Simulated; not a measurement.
# Cu/SrO/Cu, plane by plane

A film of SrO between Cu on both sides, with empty space beyond the electrodes. The picture shows the structure after relaxing the atoms with PBE.

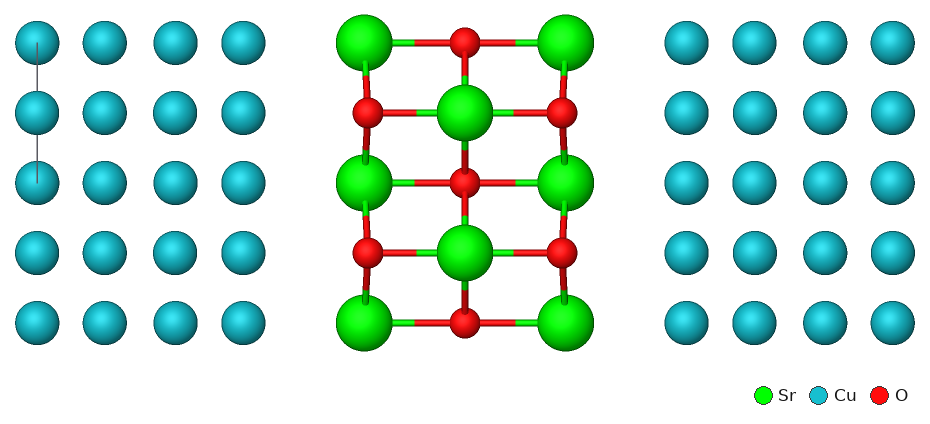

SrO has the rock-salt structure here. Left to right the picture shows four planes of Cu, three planes that hold Sr and O, and four planes of Cu. From its first to its last plane the SrO film measures 5.13 Å. On both sides the electrode's nearest plane stands 3.18 Å away. To share one net in the plane, the materials are stretched (+) or compressed (−) along the interface: SrO by −1.3 %.

| plane | atoms | distance to the next (Å) |
| --- | --- | --- |
| 1 | 2 Cu | 1.75 |
| 2 | 2 Cu | 1.83 |
| 3 | 2 Cu | 1.76 |
| 4 | 2 Cu | 3.18 |
| 5 | 1 O and 1 Sr | 2.56 |
| 6 | 1 O and 1 Sr | 2.56 |
| 7 | 1 O and 1 Sr | 3.18 |
| 8 | 2 Cu | 1.76 |
| 9 | 2 Cu | 1.83 |
| 10 | 2 Cu | 1.75 |
| 11 | 2 Cu |  |

Cost of the run (relaxation of atoms, PBE, Sr3Cu16O3, 22 atoms, k-mesh 6×6×1, cutoff 420 eV): 77 s of wall time on 8 threads of Intel Xeon Platinum 8375C at 2.90GHz (Ice Lake), shared host.
